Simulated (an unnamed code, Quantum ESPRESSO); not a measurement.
# Mo(100), 5 layers against a metal electrode: the electrode's level over the Fermi level at a withheld member of a series

How the rows were computed: Quantum ESPRESSO 7.5, PBE, GBRV ultrasoft. The slab is relaxed neutral, then held. ESM with bc3: vacuum below and a metal electrode about 6 Å above the top atoms. Cold smearing of 0.02 Ry. Charges are set per cell from the starting area. The slabs take the lattice constants of the bulk relaxed by the same program. The series steps the charge of the slab (positive: electrons removed).

| charge of the slab | electrode's level over the Fermi level (eV) |
| --- | --- |
| 1 ×10¹³ e/cm² | 4.650 |
| 2 ×10¹³ e/cm² | 5.385 |
| 3 ×10¹³ e/cm² | 6.135 |
| 4.5 ×10¹³ e/cm² | 7.285 |
| 6 ×10¹³ e/cm² | 8.464 |
| 7 ×10¹³ e/cm² | 9.262 |

**Question.** What is the electrode's level over the Fermi level at 8 ×10¹³ e/cm²?

**Worked estimate.** The rows at 6 ×10¹³ e/cm² and 7 ×10¹³ e/cm² give a slope of (9.262 − (8.464))/(7 − (6)) = 0.798, so a straight line gives 10.060 eV. A parabola through these and the row at 4.5 ×10¹³ e/cm² gives 10.070 eV.

**The withheld run.** 10.071 eV. The line misses by −0.011 and the parabola by −0.001 eV. Both misses are under 5 % of the step from the nearer row.

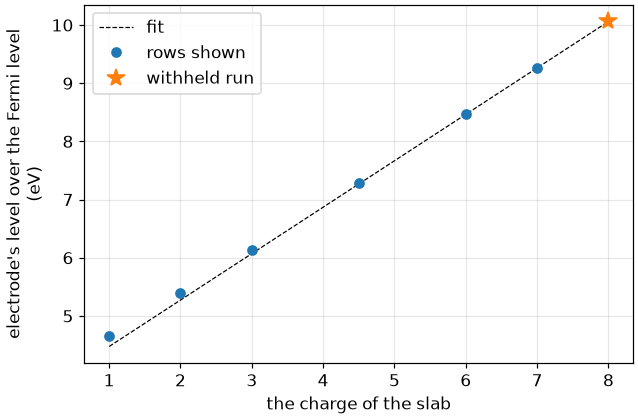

The rows shown, the fit and the withheld run.

Caveats: Vacuum fills the gap; ions don't answer the charge; added electrons can spill towards the electrode at the most negative charges. Members without a usable value, or on the other side of zero field or charge, are not listed.

Wall times in the study that this comes from, which may hold more runs than are used here (Quantum ESPRESSO's pw.x, SCF, PBE, Mo, 5 atoms, k-mesh 10×10×1, cutoff 40 Ry): 10 runs, 86 s to 2.5 min each, on 4 MPI ranks of Arm Neoverse V2, shared host.
